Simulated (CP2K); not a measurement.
# 3-ethynylthiophene: bond lengths and angles

3-ethynylthiophene (C₆H₄S), its geometry optimised with PBE in CP2K. Hydrogen atoms carry no label.

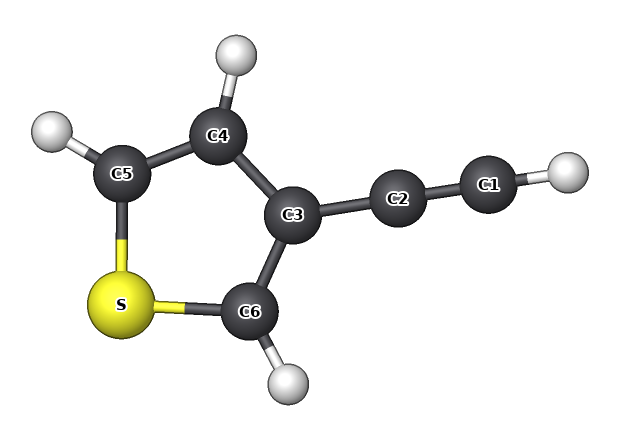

All atoms other than hydrogen lie in one plane, to within 0.01 Å. Among the bonds without hydrogen the shortest is a C–C bond with 1.215 Å, the longest a C–S bond with 1.720 Å.

| bond | length (Å) |
| --- | --- |
| C1–C2 | 1.215 |
| C2–C3 | 1.420 |
| C3–C4 | 1.436 |
| C3–C6 | 1.390 |
| C4–C5 | 1.372 |
| C5–S | 1.720 |
| S–C6 | 1.710 |

| angle | degrees |
| --- | --- |
| C1–C2–C3 | 179.6 |
| C2–C3–C4 | 124.7 |
| C2–C3–C6 | 123.6 |
| C4–C3–C6 | 111.7 |
| C3–C4–C5 | 112.5 |
| C4–C5–S | 111.7 |
| C5–S–C6 | 92.4 |
| C3–C6–S | 111.7 |

Cost of the run (CP2K, relaxation, PBE, C6H4S, 11 atoms, basis TZV2P-MOLOPT): 3.4 min of wall time on 2 threads of Arm Neoverse N1, shared host.
